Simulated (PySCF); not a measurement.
# boron tribromide (BBr₃): NMR shifts at several levels of theory, part 2 of 2

PySCF 2.14.0. Atoms count from 0. The steps go on from the part before.

### Step 8. Nuclear shieldings: CAM-B3LYP/pcSseg-2

The job: settings as JSON, then the geometry in Å.

```
{"job": {"kind": "nmr", "xc": "CAM-B3LYP", "basis": "pcSseg-2", "pop": false}, "charge": 0, "multiplicity": 1}
Br     1.836369    -0.358652    -0.252538
B     -0.041937    -0.081412    -0.269942
Br    -0.751450     1.565244    -0.895210
Br    -1.210138    -1.450749     0.335108
```

Method: GIAO CAM-B3LYP/pcSseg-2 NMR shielding, non-relativistic, gas phase.

Log:

```text
coarse grid: 27176 points
cycle   1  E = -7747.8412053480  dE = -3.198e+00  |g| = 1.670e+00  |ddm| = 1.939e+00
cycle   2  E = -7747.8393087859  dE =  1.897e-03  |g| = 1.084e+00  |ddm| = 6.551e-01
cycle   3  E = -7747.9223236948  dE = -8.301e-02  |g| = 2.256e-01  |ddm| = 4.745e-01
cycle   4  E = -7747.9327254001  dE = -1.040e-02  |g| = 9.488e-02  |ddm| = 1.761e-01
cycle   5  E = -7747.9345484307  dE = -1.823e-03  |g| = 5.403e-03  |ddm| = 5.218e-02
cycle   6  E = -7747.9345552116  dE = -6.781e-06  |g| = 1.691e-03  |ddm| = 6.699e-03
final grid: 50432 points
cycle   7  E = -7747.9345552303  dE = -4.400e-07  |g| = 1.685e-03  |ddm| = 2.482e-03
cycle   8  E = -7747.9345551720  dE =  5.832e-08  |g| = 1.946e-03  |ddm| = 1.599e-03
cycle   9  E = -7747.9345555297  dE = -3.577e-07  |g| = 1.345e-04  |ddm| = 7.843e-04
cycle  10  E = -7747.9345555332  dE = -3.558e-09  |g| = 5.050e-05  |ddm| = 1.069e-04
cycle  11  E = -7747.9345555340  dE = -8.022e-10  |g| = 9.882e-06  |ddm| = 4.680e-05
converged SCF energy = -7747.9345555340

GIAO shielding tensors (ppm)
atom      isotropic    diamagn.    paramagn.     s11        s22        s33       span
  0 Br    1892.747    3123.774   -1231.028   1243.079   2097.325   2337.837   1094.757
  1 B       17.804     186.753    -168.949     -5.631     -5.603     64.645     70.275
  2 Br    1892.723    3123.712   -1230.989   1242.929   2097.099   2338.140   1095.210
  3 Br    1893.471    3123.743   -1230.272   1243.578   2098.180   2338.657   1095.079
```

Wall time 44 s (1 thread of Arm Neoverse V2, shared host); peak memory 1.1 GiB.

In short: δ Br0 677, B1 80.1 ppm (means over like atoms).

### Step 9. Nuclear shieldings: wB97X-D/pcSseg-2

The job: settings as JSON, then the geometry in Å.

```
{"job": {"kind": "nmr", "xc": "wB97X-D", "basis": "pcSseg-2", "pop": false}, "charge": 0, "multiplicity": 1}
Br     1.836369    -0.358652    -0.252538
B     -0.041937    -0.081412    -0.269942
Br    -0.751450     1.565244    -0.895210
Br    -1.210138    -1.450749     0.335108
```

Method: GIAO wB97X-D/pcSseg-2 NMR shielding, non-relativistic, gas phase.

Log:

```text
coarse grid: 27176 points
cycle   1  E = -7747.6432935335  dE = -3.208e+00  |g| = 1.616e+00  |ddm| = 1.930e+00
cycle   2  E = -7747.6559461007  dE = -1.265e-02  |g| = 1.001e+00  |ddm| = 6.636e-01
cycle   3  E = -7747.7340235972  dE = -7.808e-02  |g| = 1.900e-01  |ddm| = 4.313e-01
cycle   4  E = -7747.7412719464  dE = -7.248e-03  |g| = 6.897e-02  |ddm| = 1.360e-01
cycle   5  E = -7747.7421931542  dE = -9.212e-04  |g| = 4.913e-03  |ddm| = 3.710e-02
cycle   6  E = -7747.7422036004  dE = -1.045e-05  |g| = 1.549e-03  |ddm| = 8.296e-03
cycle   7  E = -7747.7422043172  dE = -7.168e-07  |g| = 1.518e-04  |ddm| = 2.044e-03
final grid: 50432 points
cycle   8  E = -7747.7423730117  dE = -1.343e-06  |g| = 1.178e-03  |ddm| = 2.412e-03
cycle   9  E = -7747.7423730383  dE = -2.667e-08  |g| = 1.062e-03  |ddm| = 6.131e-04
cycle  10  E = -7747.7423731094  dE = -7.102e-08  |g| = 7.566e-05  |ddm| = 3.408e-04
cycle  11  E = -7747.7423731114  dE = -2.041e-09  |g| = 5.107e-05  |ddm| = 8.615e-05
cycle  12  E = -7747.7423731123  dE = -8.640e-10  |g| = 8.785e-06  |ddm| = 4.502e-05
converged SCF energy = -7747.7423731123

GIAO shielding tensors (ppm)
atom      isotropic    diamagn.    paramagn.     s11        s22        s33       span
  0 Br    1919.879    3123.833   -1203.955   1288.830   2127.603   2343.203   1054.372
  1 B       25.735     186.633    -160.899      4.212      4.218     68.773     64.561
  2 Br    1919.812    3123.767   -1203.954   1288.686   2127.022   2343.729   1055.044
  3 Br    1920.480    3123.801   -1203.321   1289.157   2128.295   2343.989   1054.831
```

Wall time 43 s (1 thread of Arm Neoverse V2, shared host); peak memory 1.1 GiB.

Key values: δ Br0 658, B1 74.2 ppm (means over like atoms).

### Step 10. Nuclear shieldings: LC-wPBE/pcSseg-2

The job: settings as JSON, then the geometry in Å.

```
{"job": {"kind": "nmr", "xc": "LC-wPBE", "basis": "pcSseg-2", "pop": false}, "charge": 0, "multiplicity": 1}
Br     1.836369    -0.358652    -0.252538
B     -0.041937    -0.081412    -0.269942
Br    -0.751450     1.565244    -0.895210
Br    -1.210138    -1.450749     0.335108
```

Method: GIAO LC-wPBE/pcSseg-2 NMR shielding, non-relativistic, gas phase.

Log:

```text
coarse grid: 27176 points
cycle   1  E = -7746.3575761935  dE = -3.150e+00  |g| = 1.825e+00  |ddm| = 1.948e+00
cycle   2  E = -7746.3942326879  dE = -3.666e-02  |g| = 1.152e+00  |ddm| = 6.989e-01
cycle   3  E = -7746.4820915037  dE = -8.786e-02  |g| = 1.630e-01  |ddm| = 4.067e-01
cycle   4  E = -7746.4857698791  dE = -3.678e-03  |g| = 3.541e-02  |ddm| = 8.523e-02
cycle   5  E = -7746.4860494234  dE = -2.795e-04  |g| = 7.486e-03  |ddm| = 2.436e-02
cycle   6  E = -7746.4860745620  dE = -2.514e-05  |g| = 1.319e-03  |ddm| = 1.159e-02
cycle   7  E = -7746.4860751684  dE = -6.064e-07  |g| = 2.232e-04  |ddm| = 1.839e-03
final grid: 50432 points
cycle   8  E = -7746.4860127315  dE = -5.504e-08  |g| = 1.318e-04  |ddm| = 6.205e-04
cycle   9  E = -7746.4860127358  dE = -4.253e-09  |g| = 1.102e-04  |ddm| = 1.505e-04
cycle  10  E = -7746.4860127366  dE = -8.513e-10  |g| = 1.832e-05  |ddm| = 3.531e-05
converged SCF energy = -7746.4860127366

GIAO shielding tensors (ppm)
atom      isotropic    diamagn.    paramagn.     s11        s22        s33       span
  0 Br    1940.892    3123.178   -1182.286   1280.263   2173.935   2368.479   1088.216
  1 B       20.369     187.000    -166.631     -5.769     -5.740     72.617     78.386
  2 Br    1940.902    3123.115   -1182.212   1280.154   2173.730   2368.823   1088.669
  3 Br    1941.589    3123.146   -1181.558   1280.764   2174.728   2369.275   1088.510
```

Wall time 41 s (1 thread of Arm Neoverse V2, shared host); peak memory 0.95 GiB.

In short: δ Br0 652, B1 78.6 ppm (means over like atoms).

### Step 11. NMR shieldings: PBE0/STO-3G

The job: settings as JSON, then the geometry in Å.

```
{"job": {"kind": "nmr", "xc": "PBE0", "basis": "STO-3G", "pop": true}, "charge": 0, "multiplicity": 1}
Br     1.836369    -0.358652    -0.252538
B     -0.041937    -0.081412    -0.269942
Br    -0.751450     1.565244    -0.895210
Br    -1.210138    -1.450749     0.335108
```

With the program's defaults for keys left out, this is: GIAO PBE0/STO-3G NMR shielding, non-relativistic, gas phase.

Log:

```text
coarse grid: 27176 points
cycle   1  E = -7661.8847989803  dE = -1.010e+01  |g| = 5.590e-01  |ddm| = 2.770e+00
cycle   2  E = -7661.7010522052  dE =  1.837e-01  |g| = 9.366e-01  |ddm| = 2.199e+00
cycle   3  E = -7662.0092780404  dE = -3.082e-01  |g| = 1.063e-02  |ddm| = 1.379e+00
cycle   4  E = -7662.0093234632  dE = -4.542e-05  |g| = 2.292e-04  |ddm| = 1.744e-02
cycle   5  E = -7662.0093235010  dE = -3.771e-08  |g| = 5.602e-05  |ddm| = 7.749e-04
final grid: 50432 points
cycle   6  E = -7662.0093502202  dE = -2.310e-10  |g| = 5.506e-05  |ddm| = 1.937e-04
cycle   7  E = -7662.0093502191  dE =  1.170e-09  |g| = 7.928e-05  |ddm| = 2.109e-04
cycle   8  E = -7662.0093502214  dE = -2.367e-09  |g| = 1.435e-06  |ddm| = 1.214e-04
cycle   9  E = -7662.0093502214  dE = -3.638e-12  |g| = 4.788e-07  |ddm| = 4.584e-06
converged SCF energy = -7662.0093502214

GIAO shielding tensors (ppm)
atom      isotropic    diamagn.    paramagn.     s11        s22        s33       span
  0 Br    2609.173    3096.118    -486.945   2278.348   2508.465   3040.706    762.358
  1 B       60.721     202.731    -142.010     38.824     38.835    104.504     65.680
  2 Br    2609.105    3096.060    -486.955   2278.167   2508.615   3040.534    762.366
  3 Br    2609.456    3096.090    -486.635   2278.520   2508.993   3040.854    762.335
```

It took 3.9 s on 1 thread of Arm Neoverse V2, shared host; peak memory 0.43 GiB.

In short: δ Br0 231, B1 68.0 ppm (means over like atoms).

### Step 12. Nuclear shieldings: PBE0/6-31G

The job: settings as JSON, then the geometry in Å.

```
{"job": {"kind": "nmr", "xc": "PBE0", "basis": "6-31G", "pop": true}, "charge": 0, "multiplicity": 1}
Br     1.836369    -0.358652    -0.252538
B     -0.041937    -0.081412    -0.269942
Br    -0.751450     1.565244    -0.895210
Br    -1.210138    -1.450749     0.335108
```

Method: GIAO PBE0/6-31G NMR shielding, non-relativistic, gas phase.

Log:

```text
coarse grid: 27176 points
cycle   1  E = -7745.3040635142  dE = -2.661e+00  |g| = 4.321e-01  |ddm| = 2.537e+00
cycle   2  E = -7745.2393993835  dE =  6.466e-02  |g| = 6.398e-01  |ddm| = 1.373e+00
cycle   3  E = -7745.3505799536  dE = -1.112e-01  |g| = 5.015e-02  |ddm| = 8.353e-01
cycle   4  E = -7745.3510992615  dE = -5.193e-04  |g| = 1.038e-02  |ddm| = 7.022e-02
cycle   5  E = -7745.3511350677  dE = -3.581e-05  |g| = 3.788e-04  |ddm| = 1.778e-02
cycle   6  E = -7745.3511351135  dE = -4.584e-08  |g| = 3.726e-05  |ddm| = 1.269e-03
final grid: 50432 points
cycle   7  E = -7745.3510760039  dE = -2.661e-09  |g| = 7.406e-05  |ddm| = 2.110e-04
cycle   8  E = -7745.3510760018  dE =  2.057e-09  |g| = 1.082e-04  |ddm| = 2.594e-04
cycle   9  E = -7745.3510760058  dE = -3.962e-09  |g| = 5.024e-06  |ddm| = 1.575e-04
cycle  10  E = -7745.3510760058  dE = -1.819e-12  |g| = 8.302e-07  |ddm| = 4.295e-06
converged SCF energy = -7745.3510760058

GIAO shielding tensors (ppm)
atom      isotropic    diamagn.    paramagn.     s11        s22        s33       span
  0 Br    1955.282    3117.577   -1162.295   1354.036   2233.628   2278.184    924.148
  1 B       46.196     207.382    -161.186     23.667     23.697     91.225     67.558
  2 Br    1955.238    3117.494   -1162.256   1353.843   2233.402   2278.469    924.625
  3 Br    1955.951    3117.535   -1161.584   1354.402   2234.512   2278.939    924.537
```

Run time: 7.9 s. Hardware: 1 thread of Arm Neoverse V2, shared host; peak memory 0.6 GiB.

In short: δ Br0 630, B1 67.0 ppm (means over like atoms).

### Step 13. Side by side: NMR shifts

Shifts (ppm), means over like atoms, with basis size and wall time:

| run | Br0 | B1 | functions | time |
| --- | --- | --- | --- | --- |
| PBE0/pcSseg-2 | 708 | 73.3 | 225 | 29 s |
| mPW1PW91/pcSseg-2 | 700 | 73.7 | 225 | 29 s |
| WP04/pcSseg-2 | 628 | 80.5 | 225 | 29 s |
| B97-2/pcSseg-2 | 680 | 71.1 | 225 | 29 s |
| BHandHLYP/pcSseg-2 | 619 | 78.4 | 225 | 30 s |
| CAM-B3LYP/pcSseg-2 | 677 | 80.1 | 225 | 44 s |
| wB97X-D/pcSseg-2 | 658 | 74.2 | 225 | 43 s |
| LC-wPBE/pcSseg-2 | 652 | 78.6 | 225 | 41 s |
| PBE0/STO-3G | 231 | 68.0 | 59 | 3.9 s |
| PBE0/6-31G | 630 | 67.0 | 90 | 7.9 s |

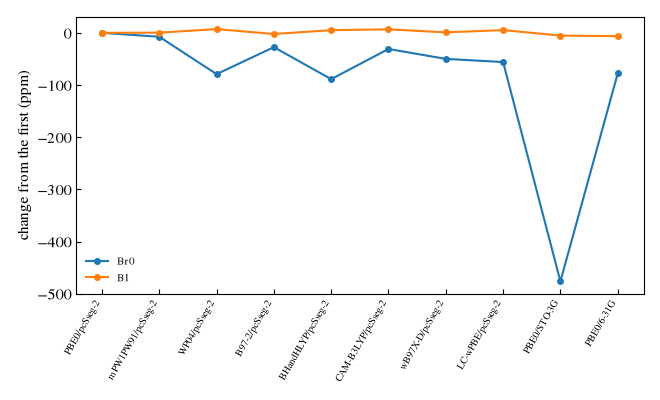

How the tabulated atoms move from run to run.

### Step 14. Outcome

The summary covers parts 1 to 2.

```
                                                                quantity                                             value
                                                             point group                                               D3h
                                    rotational constants (main isotopes)                              1.18, 1.18, 0.59 GHz
79Br shifts against HBr (PBE0/pcSseg-2, means over atoms taken as alike)                                           708 ppm
                             11B shifts against BF3·OEt2 (PBE0/pcSseg-2)                                          73.3 ppm
                                               range of the shift of Br0                                    231 to 708 ppm
                                           property runs in this session  10, of which 0 failed and 1 gave unsound results
```

**Reading.** Single values in the summary come from the first run of each kind that ended normally (PBE0/pcSseg-2), which need not be the best level. The optimisation took 6 steps and gained 0.033 eV; among the close pairs (by a distance rule), B1–Br3 changed most, from 1.849 to 1.899 Å. At PBE0/pcSseg-2: The widest tensor belongs to Br0, Br2, Br3: span 1037 ppm, with a paramagnetic part of -1239 ppm. In ppm, Br0 (with its like atoms) moves most: its shift spreads over 476 ppm, from 231 (PBE0/STO-3G) to 708 (PBE0/pcSseg-2). A minimal basis is unusable for shieldings, so that end is no result. Spin-orbit coupling is left out, which matters for shieldings and couplings at and beside the heavy atoms.
